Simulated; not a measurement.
The input:

```
crystal:
  lattice:
    - [3.83493714, 0.0, 0.0]
    - [0.0, 3.83493714, 0.0]
    - [0.0, 0.0, 3.83493714]
  atoms:
    - { symbol: Fe, position: [0.0, 0.0, 0.0], spin: -1.0 }
    - { symbol: F, position: [0.5, 0.0, 0.0], spin: 0.6 }
    - { symbol: F, position: [0.0, 0.5, 0.0], spin: 0.6 }
    - { symbol: F, position: [0.0, 0.0, 0.5], spin: 0.6 }
kpoints:
  mp_grid: { grid: [6, 6, 6], shift: [0, 0, 0] }
  band_path:
    path:
      - [0.0, 0.0, 0.0]
      - [0.0, 0.5, 0.0]
      - [0.5, 0.5, 0.0]
      - [0.0, 0.0, 0.0]
      - [0.5, 0.5, 0.5]
      - [0.0, 0.5, 0.0]
      - [0.5, 0.5, 0.5]
      - [0.5, 0.5, 0.0]
    npoints: 20
magnetization:
  spin_polarized: true
scf:
  occupations: { method: fermi_dirac, width: 0.036 }
  lower_state_search: "off"
  max_iter: 200
hamiltonian:
  pseudopotentials: { kind: paw }
  xc: lda
  hubbard:
    projectors: all-electron-ortho-atomic
    sites: [{ species: Fe, l: d, u_eff: 6.45 }]
basis:
  ecutwfc: 420
  fft_grid_basis: typed
output:
  forces: true
  stress: true
  eigenvalues: true
  bader: true
  populations: true
  elf: true
  write_potential: true
  volumetric_format: npy
  dos:
    e_range: [-12, 8]
    de: 0.05
    projected: { site_lists: { F: [F], Fe: [Fe] } }
checkpoint:
  read: saved_state
```

Launched with:
```bash
dft run input.yaml --threads 1 --pin off --max-ram 2560MiB --backend cpu --events-out ev --progress --plain --runs-dir out
```

Predict the main features of the density of states.

There is a gap; over the k points computed it is 2.63 eV. By projected weight, the top eV of the valence band is F (85 %) and Fe (15 %); the bottom eV of the conduction band is Fe almost alone. The two spin channels differ: the cell has a net moment of 5.0 μB, with spin down in the majority.

Gaps of Fe, Co and Ni magnets come out somewhat low on these PAW datasets. The structure was built from a prototype or by substitution, so it need not be a known phase.

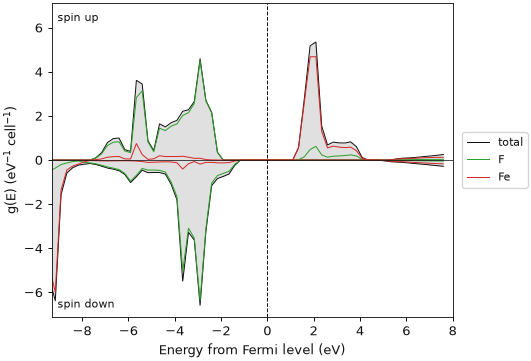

Density of states. Energies are counted from the Fermi level. The partial curves are projected on Löwdin-orthogonalised atomic shells. Spin-down states are drawn negative.

Run time: the run behind this (4 atoms in its input) took 39 s on one thread of Arm Neoverse V1, with a peak memory of 0.47 GiB. The host was shared, so the time is rough. The program was a development build.
